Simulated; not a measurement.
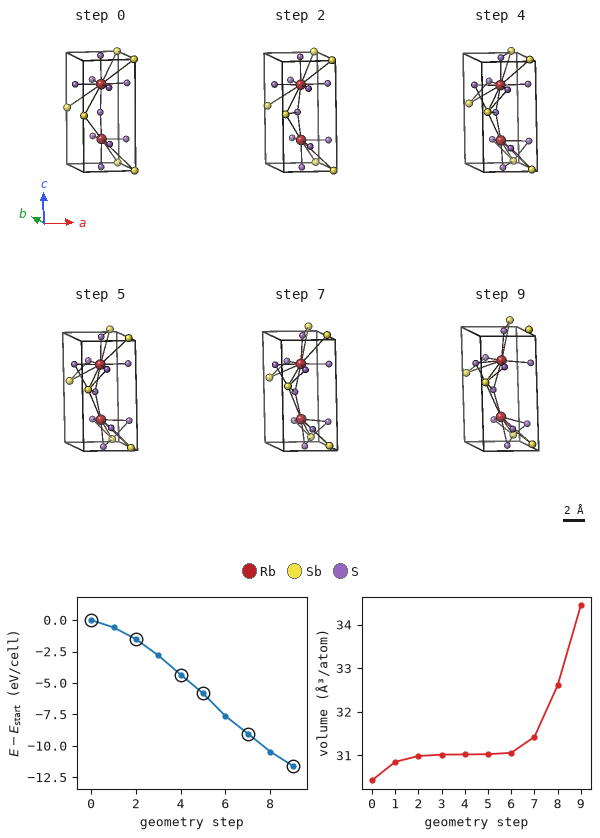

Frames of a relaxation of a crystal of RbSbS3 (a generated structure, set up in P1) (coarse preliminary run), marked on the history of the run. Style: ball-and-stick. Shown: the cell of the calculation, slightly off an axis.

Level of theory: DFT PBE, scalar-relativistic, plane waves, PAW. Settings: plane-wave cutoff 420 eV; k-point mesh 4 × 4 × 2; occupations gaussian; smearing width 0.2 eV; no spin polarisation; cell and atoms relaxed; force threshold 0.025 eV/Å; at most 60 steps.

What happens along the run?

Answer. The run was cut off at its time limit before the relaxation converged, so the last structure is only a point on the way. The largest move relative to the cell is that of a Sb atom, 1.21 Å along [1 1 1]. Largest moves by element: Sb 1.21 Å, S 0.87 Å, Rb 0.18 Å. The volume changes by +13.2 %, with a 5.231 → 5.515 Å (+5.4 %), b 5.341 → 5.603 Å (+4.9 %), c 10.902 → 11.217 Å (+2.9 %), α 88.9° → 86.8°, β 90.9° → 93.1°, γ 92.0° → 94.9°. Among the contacts that change: S–Sb 3.775 → 2.323 Å, S–Sb 3.741 → 2.323 Å, Rb–Sb 4.585 → 5.925 Å, S–Sb 3.702 → 2.406 Å. New bonds form: S–Sb (3.55 → 2.44 Å), S–Sb (3.62 → 2.37 Å), S–Sb (3.65 → 2.43 Å), S–Sb (3.70 → 2.41 Å). Among the angles between lasting bonds that change: Rb–S–Rb 176.0° → 142.0°, S–Rb–S 176.0° → 142.0°, Rb–S–Rb 175.4° → 142.9°. The space group stays P1 (No. 1). After 9 geometry steps the energy has fallen by 11.573 eV per cell of the calculation. Largest force component: 1.6 eV/Å at the start, 1.7 eV/Å at the end. The pressure goes from 0.96 to 5.77 GPa. From step 0 to 2: a Sb atom moves most (0.31 Å), volume +1.8 %, energy −1.516 eV per cell of the calculation. From step 2 to 4: a Sb atom moves most (0.39 Å), volume +0.1 %, energy −2.818 eV per cell of the calculation. From step 4 to 5: a Sb atom moves most (0.19 Å), energy −1.493 eV per cell of the calculation. From step 5 to 7: a Sb atom moves most (0.38 Å), volume +1.3 %, energy −3.191 eV per cell of the calculation. From step 7 to 9: an S atom moves most (0.39 Å), volume +9.6 %, energy −2.556 eV per cell of the calculation.

Cost: the PBE cell relaxation behind this (10 atoms in its input) was stopped at its time limit after 3.7 min of wall time on one thread of Intel Xeon Platinum 8375C (Ice Lake), with a peak memory of 0.64 GiB. Launch command: `dft run input.yaml --threads 1 --pin off --max-ram 2048MiB --backend cpu --events-out ev --progress --plain --runs-dir out`. The host was shared, so the time is rough. The program was a development build.
